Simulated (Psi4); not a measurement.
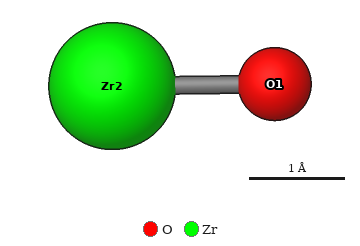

The input geometry (ball-and-stick view, seen at a tilt; atoms are numbered from 1 in the order of the input). Sticks mark near contacts.

**Field calculation, with input and output: ZrO**

The run: field calculation of ZrO, SMILES [O][Zr]. Method and program: MP3/def2-SV(P), RHF, core potentials def2, in an applied electric field (Psi4 1.11).

Input file (calc.py)
```python
import psi4

psi4.set_memory(1600000000)
psi4.set_num_threads(1)
psi4.set_output_file('output.dat', False)

geom = psi4.geometry("""
O      0.00000000     0.00000000     0.00000000
Zr     0.00000000     0.00000000     3.23445523
units bohr
symmetry c1
no_reorient
no_com
""")

psi4.set_options({
    'num_frozen_docc': 1,
    'mp_type': 'df',
    'perturb_h': True,
    'perturb_with': 'dipole',
    'perturb_dipole': [-0.0, -0.0, -0.005],
})

E, wfn = psi4.energy('mp3/def2-SV(P)', return_wfn=True)
print(f'mp3/def2-SV(P) energy: {E:.10f} Eh')
```

Launch command:
```bash
python calc.py
```

Output
```
Psi4 1.11 release

    For method 'MP3', SCF Algorithm Type (re)set to DISK_DF.

   => Loading Basis Set <=

    Name: DEF2-SV(P)
    Role: ORBITAL
    Keyword: BASIS

    !!!  WARNING: ECP capability is in beta. Please check occupations closely.  !!!

         ---------------------------------------------------------
                                   SCF
                              RHF Reference
                        1 Threads,   1525 MiB Core
         ---------------------------------------------------------

  ==> Geometry <==

    Molecular point group: c1
    Full point group: C_inf_v

    Geometry (in Bohr), charge = 0, multiplicity = 1:

       Center              X                  Y                   Z               Mass
    ------------   -----------------  -----------------  -----------------  -----------------
         O            0.000000000000     0.000000000000     0.000000000000    15.994914619570
         ZR           0.000000000000     0.000000000000     3.234455230000    89.904697700000

  Running in c1 symmetry.

  Rotational constants: A = ************  B =      0.06400  C =      0.06400 [cm^-1]
  Rotational constants: A = ************  B =   1918.80243  C =   1918.80243 [MHz]
  Nuclear repulsion =   29.486355871405131

  Charge       = 0
  Multiplicity = 1
  Electrons    = 20
  Nalpha       = 10
  Nbeta        = 10

  ==> Algorithm <==

  SCF Algorithm Type is DISK_DF.
  DIIS enabled.
  MOM disabled.
  Fractional occupation disabled.
  Guess Type is SAD.
  Energy threshold   = 1.00e-08
  Density threshold  = 1.00e-08
  Integral threshold = 1.00e-12

  ==> Primary Basis <==

  Basis Set: DEF2-SV(P)
    Blend: DEF2-SV(P)
    Number of shells: 16
    Number of basis functions: 38
    Number of Cartesian functions: 41
    Spherical Harmonics?: true
    Max angular momentum: 2

  Core potential: DEF2-SV(P)
    Number of shells: 4
    Number of ECP primitives: 14
    Number of ECP core electrons: 28
    Max angular momentum: 3

   => Loading Basis Set <=

    Name: (DEF2-SV(P) AUX)
    Role: JKFIT
    Keyword: DF_BASIS_SCF

  ==> Integral Setup <==

  ==> DiskDFJK: Density-Fitted J/K Matrices <==

    J tasked:                  Yes
    K tasked:                  Yes
    wK tasked:                  No
    Integrals threads:           1
    Memory [MiB]:             1144
    Algorithm:                Core
    Integral Cache:           SAVE
    Schwarz Cutoff:          1E-12
    Fitting Condition:       1E-10

   => Auxiliary Basis Set <=

  Basis Set: (DEF2-SV(P) AUX)
    Blend: DEF2-UNIVERSAL-JKFIT
    Number of shells: 74
    Number of basis functions: 332
    Number of Cartesian functions: 477
    Spherical Harmonics?: true
    Max angular momentum: 6

  Perturbing V by -0.005000 mu(z).
  Minimum eigenvalue in the overlap matrix is 2.2292247763E-02.
  Reciprocal condition number of the overlap matrix is 6.3406342782E-03.
    Using symmetric orthogonalization.

  ==> Pre-Iterations <==

  SCF Guess: Superposition of Atomic Densities via on-the-fly atomic UHF (no occupation information).

   -------------------------
    Irrep   Nso     Nmo
   -------------------------
     A         38      38
   -------------------------
    Total      38      38
   -------------------------

  ==> Iterations <==

                           Total Energy        Delta E     RMS |[F,P]|

   @DF-RHF iter SAD:  -120.53677726072019   -1.20537e+02   0.00000e+00
   @DF-RHF iter   1:  -120.86343740770542   -3.26660e-01   2.11136e-02 DIIS/ADIIS
   @DF-RHF iter   2:  -120.25828662738201    6.05151e-01   3.88696e-02 DIIS/ADIIS
   @DF-RHF iter   3:  -121.23506479871607   -9.76778e-01   3.10661e-03 DIIS/ADIIS
   @DF-RHF iter   4:  -121.25117998457736   -1.61152e-02   1.39645e-03 DIIS/ADIIS
   @DF-RHF iter   5:  -121.25955872209356   -8.37874e-03   6.97066e-04 DIIS/ADIIS
   @DF-RHF iter   6:  -121.26346352633962   -3.90480e-03   2.65730e-04 DIIS/ADIIS
   @DF-RHF iter   7:  -121.26391242907560   -4.48903e-04   1.05395e-04 DIIS/ADIIS
   @DF-RHF iter   8:  -121.26402005377722   -1.07625e-04   5.37175e-05 DIIS
   @DF-RHF iter   9:  -121.26404867298676   -2.86192e-05   2.24878e-05 DIIS
   @DF-RHF iter  10:  -121.26405451648186   -5.84350e-06   1.17074e-05 DIIS
   @DF-RHF iter  11:  -121.26405640914241   -1.89266e-06   7.86841e-06 DIIS
   @DF-RHF iter  12:  -121.26405775804834   -1.34891e-06   3.29538e-06 DIIS
   @DF-RHF iter  13:  -121.26405797424648   -2.16198e-07   1.15530e-06 DIIS
   @DF-RHF iter  14:  -121.26405798649131   -1.22448e-08   4.04674e-07 DIIS
   @DF-RHF iter  15:  -121.26405798738847   -8.97160e-10   1.14841e-07 DIIS
   @DF-RHF iter  16:  -121.26405798744128   -5.28075e-11   5.00664e-08 DIIS
   @DF-RHF iter  17:  -121.26405798744699   -5.71276e-12   1.48529e-08 DIIS
   @DF-RHF iter  18:  -121.26405798744732   -3.26850e-13   5.83832e-09 DIIS
  Energy and wave function converged.

  ==> Post-Iterations <==

    Orbital Energies [Eh]
    ---------------------

    Doubly Occupied:

       1A    -20.530090     2A     -2.617030     3A     -1.643727
       4A     -1.577552     5A     -1.577552     6A     -1.131465
       7A     -0.488141     8A     -0.477507     9A     -0.477507
      10A     -0.229493

    Virtual:

      11A      0.031689    12A      0.031689    13A      0.047198
      14A      0.047198    15A      0.061542    16A      0.122828
      17A      0.144098    18A      0.144098    19A      0.207844
      20A      0.322154    21A      0.322154    22A      0.328336
      23A      0.328336    24A      0.374039    25A      0.374039
      26A      0.378111    27A      0.569057    28A      1.351251
      29A      1.393078    30A      1.393078    31A      1.436632
      32A      1.709999    33A      3.008738    34A      3.008738
      35A      3.026985    36A      3.026985    37A      3.301680
      38A     33.460890

    Final Occupation by Irrep:
              A
    DOCC [    10 ]
    NA   [    10 ]
    NB   [    10 ]

  @DF-RHF Final Energy:  -121.26405798744732

   => Energetics <=

    Nuclear Repulsion Energy =             29.4863558714051308
    One-Electron Energy =                -240.0006961149304630
    Two-Electron Energy =                  89.2502822560780231
    Total Energy =                       -121.2640579874473161

Computation Completed

Properties will be evaluated at   0.000000,   0.000000,   0.000000 [a0]

Properties computed using the SCF density matrix

 Multipole Moments:

 ------------------------------------------------------------------------------------
     Multipole            Electronic (a.u.)      Nuclear  (a.u.)        Total (a.u.)
 ------------------------------------------------------------------------------------

 L = 1.  Multiply by 2.5417464519 to convert [e a0] to [Debye]
 Dipole X            :         -0.0000004            0.0000000           -0.0000004
 Dipole Y            :          0.0000002            0.0000000            0.0000002
 Dipole Z            :        -37.0094814           38.8134628            1.8039814
 Magnitude           :                                                    1.8039814

 ------------------------------------------------------------------------------------

	total time  =          1 seconds =       0.02 minutes
  Constructing Basis Sets for DFOCC...

   => Loading Basis Set <=

    Name: (DEF2-SV(P) AUX)
    Role: JKFIT
    Keyword: DF_BASIS_SCF

   => Loading Basis Set <=

    Name: (DEF2-SV(P) AUX)
    Role: RIFIT
    Keyword: DF_BASIS_CC

  Module DFOCC Options:
  ----------------------------------------------------------------------------
  ACTIVE                        => (empty)
  BASIS_RELATIVISTIC            => (empty)
  BENCH                         => (empty)
  CC_DIIS_MAX_VECS              => (empty)
  CC_DIIS_MIN_VECS              => (empty)
  CC_LAMBDA                     => (empty)
  CC_MAXITER                    => (empty)
  CC_TYPE                       => (empty)
  CHOLESKY                      => FALSE           !
  CHOLESKY_TOLERANCE            => (empty)
  CI_TYPE                       => (empty)
  COMPUT_S2                     => (empty)
  CUBEPROP_BASIS_FUNCTIONS      => (empty)
  CUBEPROP_FILEPATH             => (empty)
  CUBEPROP_ISOCONTOUR_THRESHOLD => (empty)
  CUBEPROP_ORBITALS             => (empty)
  CUBEPROP_TASKS                => (empty)
  CUBIC_BASIS_TOLERANCE         => (empty)
  CUBIC_BLOCK_MAX_POINTS        => (empty)
  CUBIC_GRID_OVERAGE            => (empty)
  CUBIC_GRID_SPACING            => (empty)
  CUTOFF                        => (empty)
  DDX                           => (empty)
  DEBUG                         => (empty)
  DERTYPE                       => (empty)
  DF_BASIS_CC                   => (empty)
  DIE_IF_NOT_CONVERGED          => (empty)
  DKH_ORDER                     => (empty)
  DOCC                          => (empty)
  DO_DIIS                       => (empty)
  DO_LEVEL_SHIFT                => (empty)
  DO_SCS                        => FALSE           !
  DO_SOS                        => FALSE           !
  E3_SCALE                      => (empty)
  EKT_IP                        => (empty)
  EXTERNAL_POTENTIAL_SYMMETRY   => (empty)
  E_CONVERGENCE                 => 1e-06           !
  FREEZE_CORE                   => (empty)
  FREEZE_CORE_POLICY            => (empty)
  FROZEN_DOCC                   => (empty)
  FROZEN_UOCC                   => (empty)
  HESS_TYPE                     => (empty)
  INTEGRAL_CUTOFF               => (empty)
  INTEGRAL_PACKAGE              => (empty)
  LEVEL_SHIFT                   => (empty)
  LINEQ_SOLVER                  => (empty)
  LITERAL_CFOUR                 => (empty)
  LS_THC_BASIS_TOLERANCE        => (empty)
  LS_THC_DF                     => (empty)
  LS_THC_PRUNING_SCHEME         => (empty)
  LS_THC_RADIAL_POINTS          => (empty)
  LS_THC_SPHERICAL_POINTS       => (empty)
  LS_THC_S_EPSILON              => (empty)
  LS_THC_WEIGHTS_TOLERANCE      => (empty)
  MAT_NUM_COLUMN_PRINT          => (empty)
  MAX_MOGRAD_CONVERGENCE        => (empty)
  MAX_RADIAL_MOMENT             => (empty)
  MBIS_D_CONVERGENCE            => (empty)
  MBIS_MAXITER                  => (empty)
  MBIS_PRUNING_SCHEME           => (empty)
  MBIS_RADIAL_POINTS            => (empty)
  MBIS_SPHERICAL_POINTS         => (empty)
  MOLDEN_WITH_VIRTUAL           => (empty)
  MOLDEN_WRITE                  => (empty)
  MO_DIIS_NUM_VECS              => (empty)
  MO_MAXITER                    => (empty)
  MO_STEP_MAX                   => (empty)
  MP2_AMP_TYPE                  => (empty)
  MP2_OS_SCALE                  => (empty)
  MP2_SOS_SCALE                 => (empty)
  MP2_SOS_SCALE2                => (empty)
  MP2_SS_SCALE                  => (empty)
  MP2_TYPE                      => (empty)
  MP_TYPE                       => DF              !
  NAT_ORBS                      => FALSE           !
  NUM_FROZEN_DOCC               => 1               !
  NUM_FROZEN_UOCC               => (empty)
  NUM_GPUS                      => (empty)
  OCC_ORBS_PRINT                => (empty)
  OEPROP                        => (empty)
  OO_SCALE                      => (empty)
  OPT_METHOD                    => (empty)
  ORBITAL_OPTIMIZER_PACKAGE     => (empty)
  ORB_OPT                       => FALSE           !
  ORB_RESP_SOLVER               => (empty)
  ORTH_TYPE                     => (empty)
  PARENT_SYMMETRY               => (empty)
  PCG_BETA_TYPE                 => (empty)
  PCG_CONVERGENCE               => (empty)
  PCG_MAXITER                   => (empty)
  PCM                           => (empty)
  PE                            => (empty)
  PPL_TYPE                      => (empty)
  PRINT                         => (empty)
  PRINT_NOONS                   => (empty)
  PROPERTIES                    => (empty)
  PROPERTIES_ORIGIN             => (empty)
  PUREAM                        => (empty)
  QCHF                          => (empty)
  QC_MODULE                     => (empty)
  RAS1                          => (empty)
  RAS2                          => (empty)
  RAS3                          => (empty)
  RAS4                          => (empty)
  READ_SCF_3INDEX               => (empty)
  REGULARIZATION                => (empty)
  REG_PARAM                     => (empty)
  RELATIVISTIC                  => (empty)
  REMP_A                        => (empty)
  RESTRICTED_DOCC               => (empty)
  RESTRICTED_UOCC               => (empty)
  RMS_MOGRAD_CONVERGENCE        => (empty)
  R_CONVERGENCE                 => (empty)
  SCF_TYPE                      => DISK_DF         !
  SCREENING                     => (empty)
  SCS_TYPE                      => (empty)
  SOCC                          => (empty)
  SOS_TYPE                      => (empty)
  TRIPLES_IABC_TYPE             => (empty)
  WFN                           => (empty)
  WFN_TYPE                      => DF-OMP3         !
  WRITER_FILE_LABEL             => (empty)
  ZORA_BASIS_TOLERANCE          => (empty)
  ZORA_NR_DEBUG                 => (empty)
  ZORA_PRUNING_SCHEME           => (empty)
  ZORA_RADIAL_POINTS            => (empty)
  ZORA_SPHERICAL_POINTS         => (empty)

	For this residual convergence, default PCG convergence is:     1.00e-07
	For this energy convergence, default residual convergence is:     3.16e-07

 ==============================================================================
 ==============================================================================
 ==============================================================================

                     DF-MP3

 ==============================================================================
 ==============================================================================
 ==============================================================================

	MO spaces...

	 FC   OCC   VIR   FV
	----------------------
	  1    9    28    0

	Number of basis functions in the DF-CC basis: 143

	Total memory requirement for DF+CC int:      3.16 MB

	Computing DF-MP2 energy ...
	=======================================================================
	Nuclear Repulsion Energy (a.u.)    :    29.48635587140513
	DF-HF Energy (a.u.)                :  -121.26405798744732
	REF Energy (a.u.)                  :  -121.26405798744732
	DF-MP2 Correlation Energy (a.u.)   :    -0.41117743044847
	DF-MP2 Total Energy (a.u.)         :  -121.67523541789579
	=======================================================================

	=======================================================================
	================ MP3 FINAL RESULTS ====================================
	=======================================================================
	Nuclear Repulsion Energy (a.u.)    :    29.48635587140513
	SCF Energy (a.u.)                  :  -121.26405798744732
	REF Energy (a.u.)                  :  -121.26405798744732
	3rd Order Energy (a.u.)            :     0.04273360393573
	DF-MP2.5 Correlation Energy (a.u.) :    -0.38981062848061
	DF-MP2.5 Total Energy (a.u.)       :  -121.65386861592793
	DF-MP3 Correlation Energy (a.u.)   :    -0.36844382651274
	DF-MP3 Total Energy (a.u.)         :  -121.63250181396006
	=======================================================================

	total time  =          0 seconds =       0.00 minutes
```

Standard output
```
mp3/def2-SV(P) energy: -121.6325018140 Eh
```

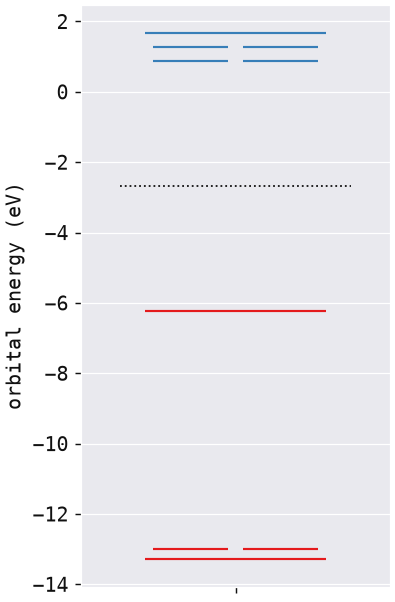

Orbital energies near the frontier (SCF reference); the dotted line parts filled from empty levels, and levels within 0.02 eV of each other stand side by side. Highest filled −6.24 eV, lowest empty 0.86 eV, 7.10 eV apart.

Results in brief

```csv
quantity,value
outcome,converged
total energy,−121.632502 hartree
SCF energy,−121.264058 hartree
MP2 energy,−121.675235 hartree
correlation energy,−0.368444 hartree
basis functions,38
HOMO of the SCF reference,−6.24 eV
LUMO of the SCF reference,0.86 eV
hardware,"1 thread of Intel Xeon (Granite Rapids), 64 GiB of memory available, shared host"
wall time,1.3 s
peak memory,0.2 GiB
```
